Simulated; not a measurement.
# Quasiparticle gap of TeMoS (2H monolayer), part 2 of 2

Wanted: the fundamental gap of TeMoS (2H monolayer) with a many-body correction, and what it costs.

LDA, then G0W0 on it, plane waves, PAW. Known limits of the many-body steps: not at the basis limit; coarse mesh for a sheet; no spin-orbit coupling.

So far. Step 2 (Bands along the symmetry lines): The gap is indirect, with the least direct gap 0.39 eV higher. Step 3 (One-shot GW): The gap on the mesh goes from 1.22 eV to 1.90 eV, a correction of +0.68 eV. Between the two edge states, bare exchange in place of the xc potential would open the gap by 5.01 eV, and correlation takes back 4.33 eV. The start differs from the 1.19 eV found before because this mesh misses an edge.

## Step 3: One-shot GW (continued)

Level of this step: G0W0 on LDA, plane waves, PAW; PAW set soft_1.

Limits: finite bands, cutoff and mesh; coarse mesh for a sheet; no spin-orbit coupling. v1 is the top filled band, c1 the lowest empty one. Levels before and after the correction, in eV, zero at the valence-band top of each column:

|  | conduction bottom | valence top |
| --- | --- | --- |
| Kohn-Sham | 1.22 | 0.00 |
| G0W0 | 1.90 | 0.00 |

|  | level | occupation | energy (eV) |
| --- | --- | --- | --- |
| Kohn-Sham | Γ v2 | 2 | -0.957 |
| Kohn-Sham | Γ v1 | 2 | 0.000 |
| Kohn-Sham | Γ c1-c2 | 0 | 2.736 |
| Kohn-Sham | (0.167 0.167 0) v2 | 2 | -1.580 |
| Kohn-Sham | (0.167 0.167 0) v1 | 2 | -0.434 |
| Kohn-Sham | (0.167 0.167 0) c1 | 0 | 1.229 |
| Kohn-Sham | (0.167 0.167 0) c2 | 0 | 2.032 |
| G0W0 | Γ v2 | 2 | -0.762 |
| G0W0 | Γ v1 | 2 | 0.000 |
| G0W0 | Γ c1-c2 | 0 | 3.395 |
| G0W0 | (0.167 0.167 0) v2 | 2 | -1.710 |
| G0W0 | (0.167 0.167 0) v1 | 2 | -0.417 |
| G0W0 | (0.167 0.167 0) c1 | 0 | 1.904 |
| G0W0 | (0.167 0.167 0) c2 | 0 | 2.745 |

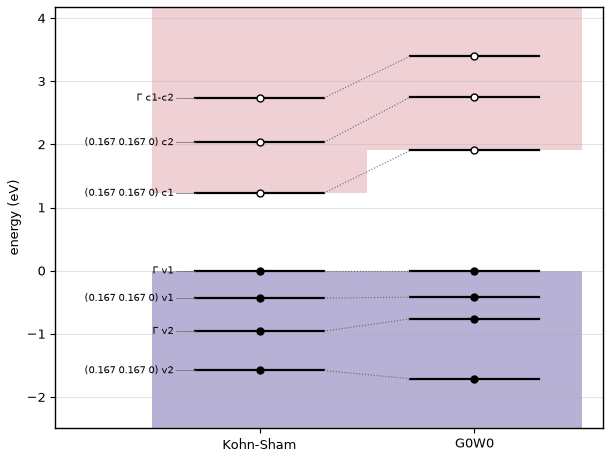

Levels before and after the correction. Shaded: valence and conduction bands. Filled marks are occupied levels, open marks empty ones.

How the two edges are built up, in eV (the quasiparticle level is the starting level plus Σx plus Σc less Vxc):

| run | edge | start | Σx | Σc | Vxc | Z | QP |
| --- | --- | --- | --- | --- | --- | --- | --- |
| G0W0 | valence top | -5.41 | -17.89 | 0.81 | -17.16 | 0.71 | -5.33 |
| G0W0 | conduction bottom | -4.18 | -13.49 | -3.52 | -17.77 | 0.72 | -3.43 |

The mesh misses an edge: the LDA gap is 1.22 eV on it and 1.19 eV over path and its own mesh together. Taking the shift of +0.68 eV as rigid gives 1.87 eV for the zone.

## Step 4: Spin-orbit coupling

The many-body steps leave out spin-orbit coupling, so its effect is taken from a two-component run, with twice the bands.

This step: DFT, LDA with spin-orbit coupling, plane waves, PAW; PAW set soft_1.

The input, input.yaml:

```yaml
crystal:
  lattice:
    - [3.2925139257, 0.0, 0.0]
    - [-1.6462569628, 2.851400702, 0.0]
    - [0.0, 0.0, 29.9]
  atoms:
    - { symbol: Mo, position: [0.3333333333, 0.6666666667, 0.5071447089] }
    - { symbol: S, position: [0.6666666667, 0.3333333333, 0.5560503615] }
    - { symbol: Te, position: [0.6666666667, 0.3333333333, 0.4439496385] }
  periodic: [true, true, false]
kpoints:
  mp_grid: { grid: [6, 6, 1] }
  band_path:
    path:
      - [0.0, 0.0, 0.0]
      - [0.5, 0.0, 0.0]
      - [0.3333333333, 0.3333333333, 0.0]
      - [0.05, 0.0, 0.0]
      - [0.2, 0.2, 0.0]
    npoints: 1
hamiltonian:
  xc: lda
  pseudopotentials: { kind: paw_fr, paw: { folder: soft_1 }, xc_functional: pbe }
scf:
  occupations: { method: fermi_dirac, width: 0.02 }
  n_extra_bands: 10
magnetization:
  noncollinear: true
  spin_orbit: true
output:
  eigenvalues: true
```

Started as:

```bash
dft run input.yaml --threads 4 --pin off --max-ram 17510MiB --backend cpu --events-out ev --progress --plain --runs-dir out
```

Numbers of over 12 decimals in the logs are rounded to 6 here.

The program printed:

```text
[...]
non-collinear run that drives no moment, with spin-orbit: no starting moment large enough to seed its density (crystal.atoms[].spin), no starting occupations that ask for one, no magnetisation constraint and no magnetic field, so the semilocal B_xc is pinned to zero
Crystal: 3 atoms, lattice volume = 280.709 Å³
Basis set: ecut = 420 eV, 5583 PW (Γ)
Bands: 46, of which v1, the nominal top of the filled ones, is band 36 counted from 1 (35 counted from 0)
Symmetry: 6 space group operations + 6 with time reversal
[...]
k-points: 7 of 36 (time reversal used)
Projection manifold: j_resolved (fully-relativistic pseudo-atomic orbitals)
[...]
SCF iter   1: F=—  HF=-12546.182367 eV  |F-HF|=—  |Δ(HF+E_count)|=         —  Δρ=3.14e-2  dr2=4.96e0  dr2_m=0.00e0 (ungated)  ethr=3.10e-3  |M|=0.00e0 ∫|m|=0.00e0 μB  |m|>n=0.0e0 m-floor=0.0e0 τ_xc=0.0e0  β_m=0.30  ⟨swp⟩=21.1  Hψ=2845  notcnv=0  defer=1
[...]
spin=Noncollinear: Resta preconditioning applied to the charge; magnetization (m_x, m_y, m_z) channels mix plain (no charge-response kernel on spin).
SCF iter   2: F=—  HF=-12545.247090 eV  |F-HF|=—  |Δ(HF+E_count)|=   9.35e-1  Δρ=1.30e-2  dr2=1.09e0  dr2_m=0.00e0 (ungated)  ethr=3.10e-3  |M|=0.00e0 ∫|m|=0.00e0 μB  |m|>n=0.0e0 m-floor=0.0e0 τ_xc=0.0e0  β_m=0.31  ⟨swp⟩=4.1  Hψ=790  notcnv=0  defer=22
[...]
SCF iter  12: F=-12545.005046 eV  HF=-12545.005046 eV  |F-HF|=2.93e-8  |Δ(HF+E_count)|=   8.89e-8  Δρ=1.78e-6  dr2=3.15e-8  dr2_m=0.00e0 (ungated)  ethr=2.78e-10  |M|=0.00e0 ∫|m|=0.00e0 μB  |m|>n=0.0e0 m-floor=0.0e0 τ_xc=0.0e0  ⟨swp⟩=20.9  Hψ=1780  notcnv=0
SCF 1 converged in 12 iterations: F = -12545.005046 eV  dr2 = 3.15e-8
[...]
SCF converged after 12 iterations
Magnetization: |M| = 0.0000 μB,  M = (+0.0000, +0.0000, +0.0000) μB
Absolute magnetization: 0.0000 μB (∫|m|)
  site 0: m = (+0.0000, +0.0000, +0.0000) μB, |m| = 0.0000 μB  (R = 0.99 Å)
  site 1: m = (+0.0000, +0.0000, +0.0000) μB, |m| = 0.0000 μB  (R = 0.99 Å)
  site 2: m = (+0.0000, +0.0000, +0.0000) μB, |m| = 0.0000 μB  (R = 1.11 Å)
Free energy (F): -12545.005046 eV
[...]
Internal energy: -12545.005046 eV  (E = F + TS)
E sigma→0 (E₀):  -12545.005046 eV
Fermi energy:    -4.818383 eV
[...]
--- Band table (eV; the first three rows and the last of 7) ---
  k-point 0: bands = [... 32 lower, -6.2940, -6.2940, -5.4038, -5.4038, -2.7043 (-2.7043°), -2.7043 (-2.7043°), -2.6497 (-2.6497°), -2.6497 (-2.6497°), ... 6 higher]
  k-point 1: bands = [... 32 lower, -6.5843, -6.5279, -5.6331, -5.5906, -3.4220, -3.4128, -2.9008, -2.8517, ... 6 higher]
  k-point 2: bands = [... 32 lower, -6.3737, -6.3439, -6.2280, -6.2066, -3.9914, -3.9455, -3.4293, -3.4211, ... 6 higher]
  k-point 6: bands = [... 32 lower, -7.4990, -7.4834, -5.8521, -5.6649, -4.1999, -4.1716, -3.1945, -3.1894, ... 6 higher]
  ° read free of the cell's end (the report's vacuum.weakly_bound_levels)
```

It took 9.9 s on 4 threads of Arm Neoverse V2, shared host; peak memory 1.2 GiB; 38 s of CPU time.

Numbers from this step:

| Property | Result |
| --- | --- |
| gap | 1.165 eV |
| valence top at | k = (0.050, 0.000, 0.000) |
| conduction bottom at | k = (0.200, 0.200, 0.000) |
| least direct gap | 1.465 eV |
| cell height | 29.9 Å |
| thickness between outer atoms | 3.352 Å |
| ionisation potential (top face) | 6.117 eV |
| electron affinity (top face) | 4.951 eV |

The gap stands −0.03 eV against LDA.

With spin-orbit coupling the LDA gap goes from 1.191 eV to 1.165 eV, a change of −0.026 eV, read at the same corners and edge points and on the mesh. Added to the G0W0 gap, 1.872 eV (1.904 eV on the mesh, less 0.031 eV for edges off it), it gives 1.846 eV.

## Step 5: What came out

| Quantity | Value |
| --- | --- |
| LDA gap | 1.19 eV, indirect |
| G0W0 gap on the mesh | 1.90 eV, from k = Γ to k = (0.167, 0.167, 0.000) |
| G0W0 gap over the zone (rigid shift) | 1.87 eV |
| with the spin-orbit change | 1.85 eV |
| GW settings | 6×6×1 mesh, 414 empty bands, screening to 75 eV, PAW set soft_1 files |
| known limits | not at the basis limit; coarse mesh for a sheet |

**Reading.** The correction moves the gap on the mesh from 1.22 eV to 1.90 eV (+0.68 eV). The two states that bound the G0W0 gap shift by +0.08 and +0.76 eV on the run's own scale; in a sheet such absolute shifts are far from their band limit. Z is 0.71 and 0.72 at the edges, as usual for well-defined quasiparticles. The GW step took 2.6 min, about 47 times the 3.3 s of the LDA step. The run is at finite bands, cutoff and mesh; with a second rung (185 bands and 41 eV gave 1.89 eV, 432 bands and 75 eV 1.90 eV), a line in one over the bands estimates the limit at 1.91 eV on this mesh. The mesh in the plane is coarse for a sheet; gap and any exciton binding can still move on denser ones.

[Paths, hosts, dates, memory and timing lines, banners, echoed tables and standing remarks are left out of the program output.]

[Logs are printed without paths, hosts, clocks, repeated set-up lines and the standing remarks that a program may print on its own settings, such as how far it seeks lower states.]

[Runs of the session that timed out or met a known fault of the program may be left out.]

[Cells called generated may have been cut or substituted from an entry of the Crystallography Open Database or the Materials Project.]

[Hosts, paths, dates, database ids (printed as entryN), source tags and the programs' standing remarks are cut or masked in the printed files.]
